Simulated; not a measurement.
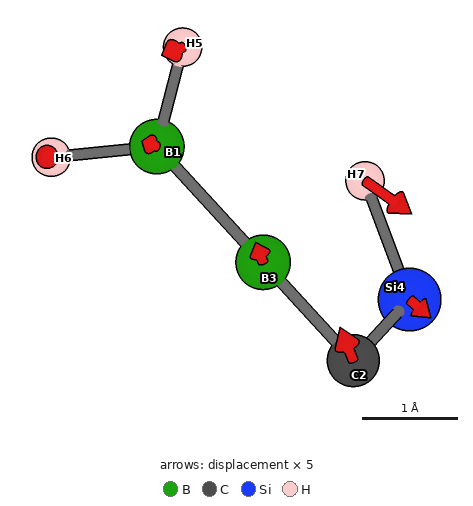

A relaxation of CH$_{3}$B$_{2}$Si (multiplicity 2). The starting structure is drawn; red arrows show the displacements, 5 times their true length. The two geometries are superimposed by the best rigid fit.

A ball-and-stick model, seen from a free direction.

It is one of the separated reactants of a reaction.

These are results of an electronic-structure code, UKS PBE0-D4/def2-TZVP, not measurements. Settings: force threshold 0.005 eV/Å; at most 200 steps.

Atoms of which element are displaced furthest, and by how much?

Hydrogen: up to 0.13 Å, against 0.09 Å for carbon.

Describe the change and its energy.

The energy falls by 0.043 eV in 8 geometry steps. Largest force component: 1.2 eV/Å at the start, 0.0014 eV/Å at the end. H7 moves most after the best rigid fit: 0.13 Å. Largest moves by element: H 0.13 Å, C 0.09 Å, Si 0.06 Å, B 0.05 Å. Some distances before and after: C2–Si4 1.741 → 1.709 Å, C2–B3 1.408 → 1.380 Å, B1–H5 1.217 → 1.195 Å, Si4–H7 1.540 → 1.519 Å. Among the angles between lasting bonds that change: B3–C2–Si4 91.5° → 96.8°.

Cost: the PBE0-D4/def2-TZVP run behind this (7 atoms in its input) took 36 s of wall time on 2 threads of Arm Neoverse V2. Command: `dft run in.yaml --threads 2 --pin off --events-out ev --progress --plain --max-ram 4352MiB`. The host was shared with other jobs. The program was a development build.
